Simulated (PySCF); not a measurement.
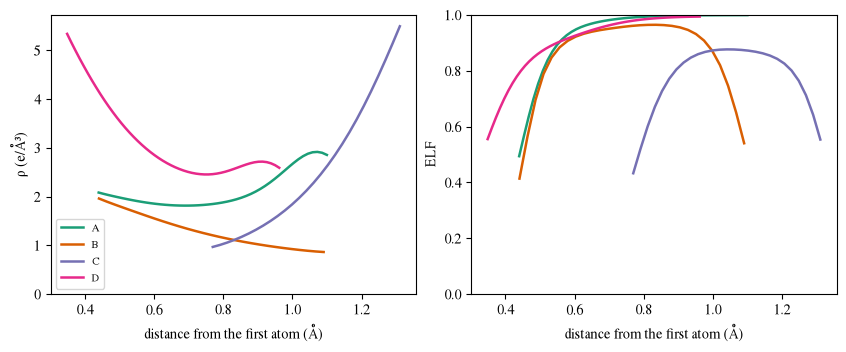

C₂H₉O₂Si₂ (doublet). Total electron density and ELF along straight lines between neighbouring atoms. The curves leave out the atomic cores.

Geometry: PBE0-D3(BJ)/def2-SVP.

Computed with PySCF 2.14.0, density-fitted response routines, UKS B3LYP, IGLO-III on C O Si, pcH-1 on H, non-relativistic, mean-field spin-orbit, GIAO.

Input file:

```
{"job": {"kind": "epr"}, "charge": 0, "multiplicity": 2}
Si    -0.037470    -0.916250    -0.551782
C     -1.818578    -1.197946    -0.114130
C      0.949699    -0.052983     0.796557
Si     0.846331     1.824385     0.646838
O     -0.059177    -0.026891    -1.958026
O      0.847583    -2.334511    -0.681003
H     -2.328304    -1.758426    -0.912013
H     -2.333906    -0.231813    -0.000032
H     -1.907405    -1.763809     0.824400
H      2.010169    -0.352337     0.744536
H      0.570110    -0.378303     1.779191
H      1.594869     2.291560    -0.558556
H      1.446675     2.471429     1.854464
H     -0.577336     2.263011     0.531484
H      0.785845     0.137339    -2.386972
```

Run with:

```sh
OMP_NUM_THREADS=1 python cluster_run.py task.json out
```

Which curve belongs to which contact (C–H, C–Si, O–H and Si–O)? The first atom named is at distance zero.

Curve A: C–H (1.10 Å): ρ is about 1.9 e/Å³ halfway; the ELF climbs to about 1 towards the hydrogen, as it does in any bond to H; an ordinary covalent bond to hydrogen. Curve B: C–Si (1.86 Å): the density is about 0.99 e/Å³ at the midpoint; the ELF peaks at about 0.95 between the atoms: a shared electron pair. Curve C: Si–O (1.66 Å): ρ is about 1.1 e/Å³ halfway; the ELF peaks at about 0.90 between the atoms (a polar covalent bond). Curve D: O–H (0.96 Å): ρ is about 3.7 e/Å³ halfway; the ELF climbs to about 1 towards the hydrogen: an ordinary covalent bond to hydrogen.

Cost: the PySCF run behind this (15 atoms in its input) needed 98 s of wall time on one thread of Arm Neoverse V1, with a peak memory of 1.3 GiB. The host was shared, so the time is rough.
